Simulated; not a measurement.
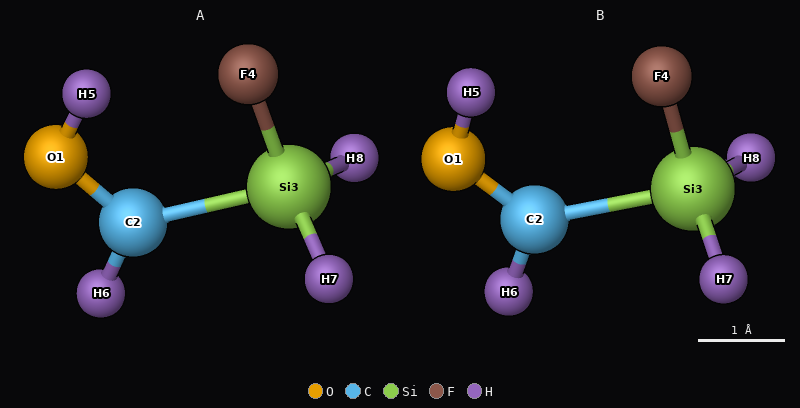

Two geometries of CH$_{4}$FOSi (charge +1), drawn at one scale. One is the start of a relaxation, the other its converged end. Style: ball-and-stick. Shown at a tilt.

Level of theory: RKS PBE0/def2-SVP. Settings: no spin polarisation; force threshold 0.015 eV/Å; at most 40 steps.

### Which geometry has the lower energy?

Structure A is the relaxed one. The run was meant to prepare an end point of a later path (torsion) calculation, from a guessed geometry; whether the relaxed structure still is that end point isn't judged here. The atom that moves furthest after the best rigid fit is H5 (0.18 Å). Largest moves by element: H 0.18 Å, F 0.16 Å, Si 0.06 Å, C 0.05 Å, O 0.04 Å. Among the contacts that change: Si3–H7 1.447 → 1.476 Å, Si3–F4 1.604 → 1.630 Å, O1–C2 1.240 → 1.252 Å, C2–H6 1.095 → 1.105 Å. Bond angles that change, for instance: H7–Si3–H8 127.0° → 119.7°, Si3–C2–H6 123.5° → 129.7°, O1–C2–Si3 123.2° → 117.2°. After 7 geometry steps the energy has fallen by 10.8 kJ/mol. Largest force component: 0.8 eV/Å at the start, 0.0048 eV/Å at the end.

Cost: the PBE0/def2-SVP relaxation behind this (8 atoms in its input) needed 16 s on one thread of Intel Xeon Platinum 8559C (Emerald Rapids), with a peak memory of 0.15 GiB. The host was shared with other jobs. The program was a development build.
